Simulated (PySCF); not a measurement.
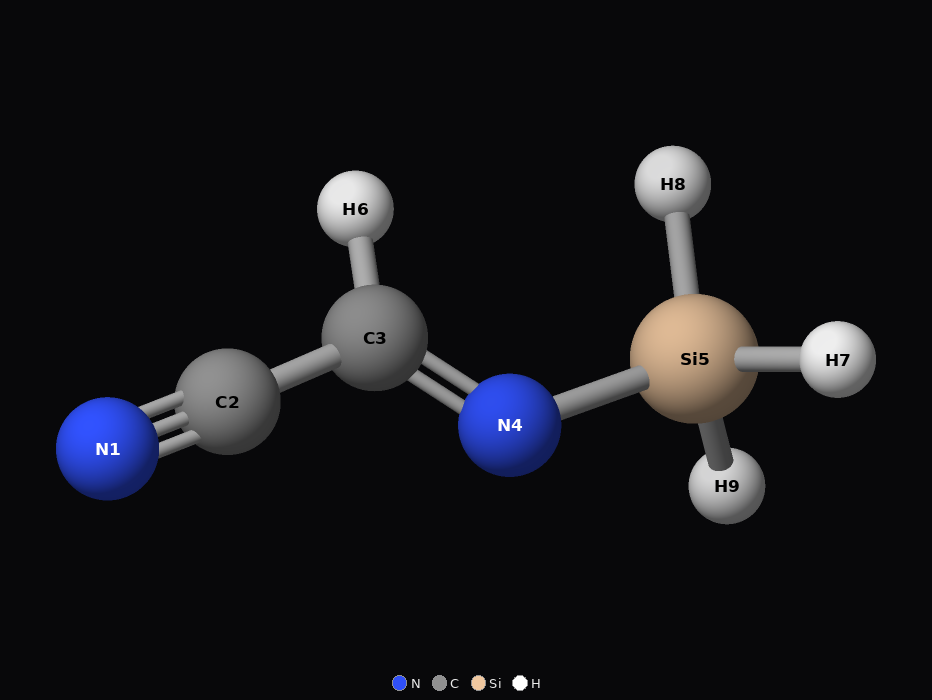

The geometry was computed by an optimisation with PBE0-D3(BJ)/def2-SVP. No frequency run is at hand to confirm it as a minimum. Method: B3LYP/pcJ-1 indirect spin-spin coupling, non-relativistic, gas phase (PySCF 2.14.0). Isotopes: 13C, 1H, 15N, 29Si.

Give the spin–spin coupling constants of these pairs, with the number of bonds between them: N1/C2, C2/N4, N4/H6, H7/H9.

```
  pair  bonds apart  J (Hz)
N1, C2            1   −18.0
C2, N4            2    −9.6
N4, H6            2     1.5
H7, H9            2     2.5
```

Timing: the B3LYP/pcJ-1 indirect spin-spin coupling run behind this (9 atoms in its input) took 19 s on one thread (processor not recorded).
